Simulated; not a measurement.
# CH13O3Si4···F2H: what the fields show

```json
{"atom": "Si", "x (Å)": "-0.3848", "y (Å)": "-0.2038", "z (Å)": "0.2268"}
{"atom": "O", "x (Å)": "1.2650", "y (Å)": "-0.4582", "z (Å)": "0.7630"}
{"atom": "Si", "x (Å)": "2.2555", "y (Å)": "0.8392", "z (Å)": "1.2724"}
{"atom": "O", "x (Å)": "-0.6001", "y (Å)": "-0.1054", "z (Å)": "-1.3807"}
{"atom": "Si", "x (Å)": "-0.7953", "y (Å)": "-1.1138", "z (Å)": "-2.6698"}
{"atom": "O", "x (Å)": "-0.1830", "y (Å)": "1.4305", "z (Å)": "0.5700"}
{"atom": "Si", "x (Å)": "-0.6512", "y (Å)": "2.8118", "z (Å)": "-0.1856"}
{"atom": "C", "x (Å)": "-1.7507", "y (Å)": "-0.6904", "z (Å)": "1.3689"}
{"atom": "H", "x (Å)": "0.8017", "y (Å)": "-2.6613", "z (Å)": "0.1772"}
{"atom": "F", "x (Å)": "-0.2239", "y (Å)": "-2.2328", "z (Å)": "-0.1107"}
{"atom": "H", "x (Å)": "1.6877", "y (Å)": "-1.4681", "z (Å)": "0.7275"}
{"atom": "F", "x (Å)": "1.8599", "y (Å)": "-2.7057", "z (Å)": "0.5554"}
{"atom": "H", "x (Å)": "3.5178", "y (Å)": "0.1200", "z (Å)": "1.5727"}
{"atom": "H", "x (Å)": "1.7255", "y (Å)": "1.4540", "z (Å)": "2.5027"}
{"atom": "H", "x (Å)": "2.4859", "y (Å)": "1.7981", "z (Å)": "0.1753"}
{"atom": "H", "x (Å)": "-1.0741", "y (Å)": "-0.2396", "z (Å)": "-3.8361"}
{"atom": "H", "x (Å)": "-1.9406", "y (Å)": "-2.0326", "z (Å)": "-2.4613"}
{"atom": "H", "x (Å)": "0.4444", "y (Å)": "-1.8868", "z (Å)": "-2.9256"}
{"atom": "H", "x (Å)": "-2.1052", "y (Å)": "2.7689", "z (Å)": "-0.4903"}
{"atom": "H", "x (Å)": "-0.3729", "y (Å)": "3.9359", "z (Å)": "0.7434"}
{"atom": "H", "x (Å)": "0.1097", "y (Å)": "3.0204", "z (Å)": "-1.4436"}
{"atom": "H", "x (Å)": "-2.3683", "y (Å)": "0.1754", "z (Å)": "1.6112"}
{"atom": "H", "x (Å)": "-2.3687", "y (Å)": "-1.4757", "z (Å)": "0.9351"}
{"atom": "H", "x (Å)": "-1.3343", "y (Å)": "-1.0797", "z (Å)": "2.3019"}
```

A transition-state structure; geometry: PBE0-D4/def2-TZVP.

The calculation used RKS PBE0-D4/def2-TZVPP.

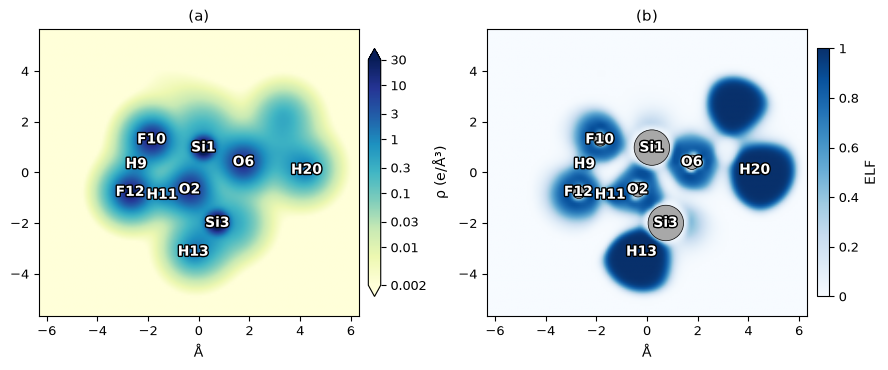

Figure 1. (a) electron density; (b) ELF on the plane of atoms O2, Si3 and H13. Grey discs cover the atomic cores in the ELF map.

### What does the map show?

Atoms in the plane: Si, O, H and F. F12···H11 (1.26 Å): the density falls to about 0.88 e/Å³ on the way; the ELF peaks at about 0.85 between the atoms. Si–O (1.68 Å): ρ at the midpoint is about 1.1 e/Å³; the ELF peaks at about 0.85 between the atoms; a shared but strongly polarised pair. Si–O (1.75 Å): ρ is about 0.91 e/Å³ halfway; the ELF peaks at about 0.90 between the atoms (a polar covalent bond). O–H (1.10 Å): ρ is about 3 e/Å³ halfway; the ELF peaks at about 0.90 between the atoms. The ELF also peaks beside F12 and F10, away from the bonds: lone-pair regions.

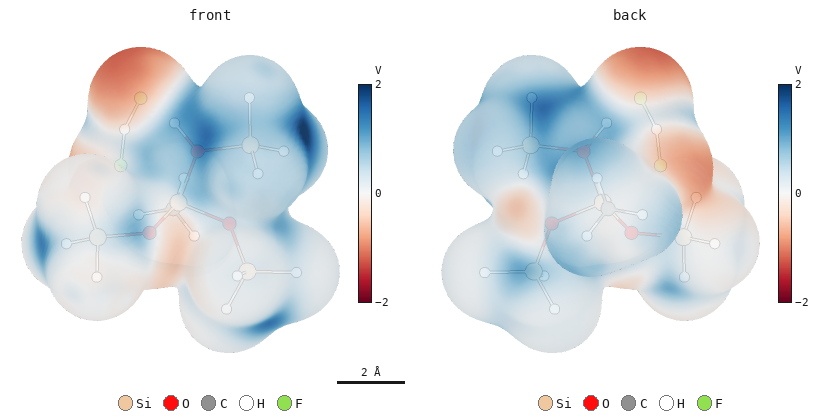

Figure 2. The electrostatic potential painted on the density surface at 0.002 e/bohr³, seen from the front and from behind; the colour scale runs from red (negative) to blue (positive).

### Where is the surface potential most negative and most positive?

The most negative region (about −1.1 V) lies over F12, the most positive (about +1.9 V) over Si3.

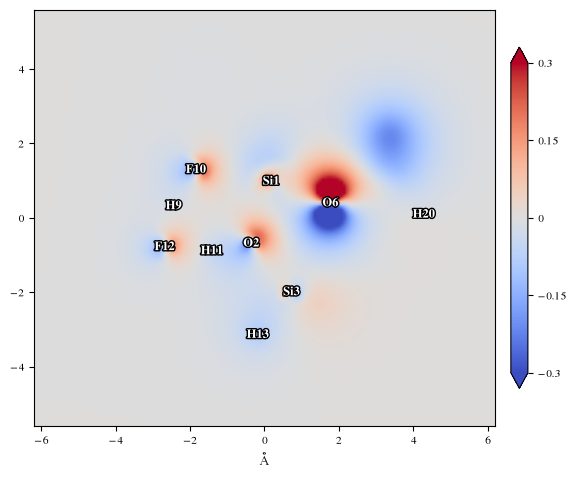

Figure 3. The HOMO on the plane of atoms O2, Si1 and O6 (values in Å⁻³ᐟ²; the overall sign is arbitrary).

### Where does this orbital lie, and at what energy?

By Hirshfeld shares it lies mainly on O6 (about 25 %), Si7 (about 15 %), H21 (about 10 %), C8 (about 10 %), H19 (about 10 %) and Si1 (about 5 %). Its energy is −8.78 eV.

Run time: the PBE0-D4/def2-TZVPP run behind this (24 atoms in its input) needed 5.5 s of wall time on one NVIDIA H100 GPU, with 11 threads of AMD EPYC 7R13. Launch command: `dft run in.yaml --threads 11 --pin off --events-out ev --progress --plain --max-ram 174080MiB --backend cuda --devices 0, --max-vram 75GiB`. The host was shared with other jobs. The program was a development build.
